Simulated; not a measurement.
Consider Sc2As3Rh.

```xyz
18
Lattice="5.6669 0.0000 0.0000 -2.8335 4.9077 0.0000 0.0000 0.0000 11.5831" Properties=species:S:1:pos:R:3 pbc="T T T"
Sc    0.0000    3.2718    0.3482
Sc    0.0000    0.0000    4.2092
Sc    2.8335    1.6359    8.0703
Sc    0.0000    3.2718    3.5128
Sc    0.0000    0.0000    7.3739
Sc    2.8335    1.6359   11.2349
As    2.8334    3.2718    1.9306
As    2.8335    0.0000    5.7916
As    0.0000    1.6359    9.6526
As    4.2502    0.8180    1.9306
As    1.4167    2.4538    5.7916
As   -1.4167    4.0897    9.6526
As    1.4167    0.8180    1.9306
As   -1.4167    2.4538    5.7916
As    1.4168    4.0897    9.6526
Rh    0.0000    0.0000    0.0000
Rh    2.8335    1.6359    3.8610
Rh    0.0000    3.2718    7.7221
```

Space group R-3m; a cell that goes back to a database of computed crystals (as listed there, or changed since), not necessarily the ambient phase; started from the Mg2Ni3P-166 prototype, which need not be the ambient phase; computed without spin polarisation.

Computed with DFT, r2SCAN+rVV10, plane waves, PAW.

> What can the converged valence pseudo-density and electron localisation function tell about the bonding?

Sc–As (3.25 Å): the density is about 0.13 e/Å³ at the midpoint, with its minimum of 0.11 e/Å³ about 1.4 Å from Sc; the ELF is about 0.30 at the midpoint.

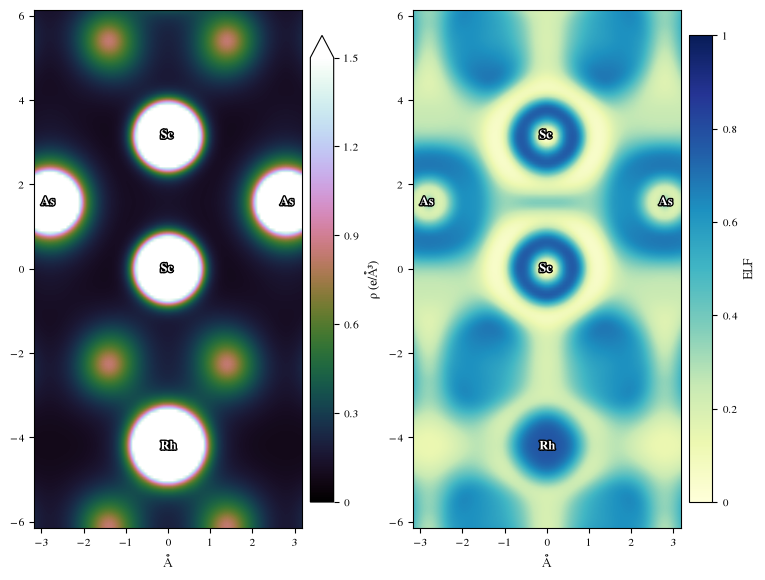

Computed valence pseudo-density and electron localisation function on the (100) plane of the conventional cell, in this order. Atoms just off the plane (As, 0.8 Å away) can leave unmarked features too.

Cost: the r2SCAN+rVV10 relaxation behind this (6 atoms in its input) needed 72 s of wall time on 2 threads of Arm Neoverse V2, with a peak memory of 0.96 GiB. Launch command: `dft run input.yaml --threads 2 --pin off --max-ram 2211MiB --backend cpu --events-out ev --progress --plain --runs-dir out`. The host was shared with other jobs. The program was a development build.
